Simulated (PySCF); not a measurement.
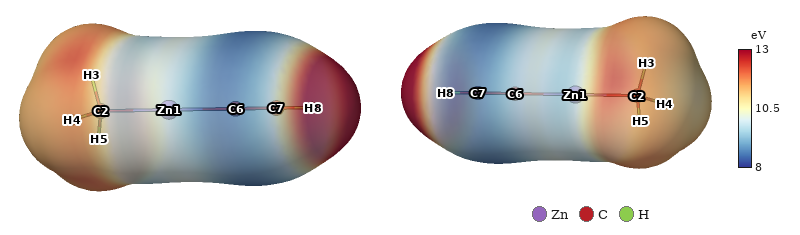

*ZnMe(CCH) (C₃H₄Zn). Average local ionisation energy on the surface of electron density 0.001 a.u. (back view left, front view right).*

Level of theory: PBE0/def2-SVP (PySCF), at a geometry from GFN2-xTB. No frequency check shows the geometry to be a minimum. GFN2-xTB bond lengths at metals and heavier atoms can be off by up to 0.1 Å and shapes distorted, which carries into these values.

The calculation's input:

```python
import numpy as np
from pyscf import gto, scf, dft
from pyscf.scf import atom_ks, atom_hf
from scipy.linalg import block_diag

def solve(mol, dm0=None, hcore=None):
    mf = (dft.UKS if mol.spin else dft.RKS)(mol, xc='pbe0')
    mf.grids.level = 3
    mf = mf.density_fit(auxbasis='def2-universal-jkfit')
    mf.conv_tol, mf.max_cycle = 1e-8, 80
    if hcore is not None:
        mf.get_hcore = lambda *args: hcore
    mf.kernel(dm0)
    if not mf.converged:
        mf = mf.newton().run(mf.mo_coeff, mf.mo_occ, max_cycle=30)
    assert mf.converged, 'SCF not converged'
    return mf

mol = gto.M(atom='''
Zn     0.29986     0.00112    -0.00146
C      2.30590    -0.00261     0.00214
H      2.71127     0.97313     0.26914
H      2.71398    -0.25606    -0.96913
H      2.71111    -0.72011     0.70812
C     -1.65288    -0.00169     0.00451
C     -2.85645    -0.00007    -0.00116
H     -3.91162    -0.00433     0.00278
''', basis='def2-svp', charge=0, spin=0, verbose=4)
mf = solve(mol)
mf.analyze()
# spherically averaged free atoms, for the promolecule
atm = atom_ks.get_atm_nrks(mol, xc='pbe0')
pro = block_diag(*[(atm[a[0]][2] * atm[a[0]][3]) @ atm[a[0]][2].T for a in mol._atom])
np.savez('result.npz', e=mf.e_tot, c=mf.mo_coeff, occ=mf.mo_occ, eps=mf.mo_energy, pro=pro, dip=mf.dip_moment(verbose=0), s2=mf.spin_square()[0])
```

Run with:

```sh
OMP_NUM_THREADS=1 python input.py
```

The run took 8.2 s on 1 thread of Arm Neoverse V2, on a shared host, peak memory 0.39 GiB.

Partitions, critical points and surface values were worked out afterwards from this run's density.

### Locate the minima of the map.

The lowest value is 8.5 eV, off the C6–C7 bond (2.1 to 2.2 Å from its atoms), and at like points elsewhere. Further minima include 9.5 eV, 2.0 Å from Zn1, and at like points elsewhere. For comparison, the highest occupied orbital lies at −7.7 eV.

### What volume does the surface enclose, and what is the dipole moment?

About 105 Å³; the dipole moment is 0.7 D.
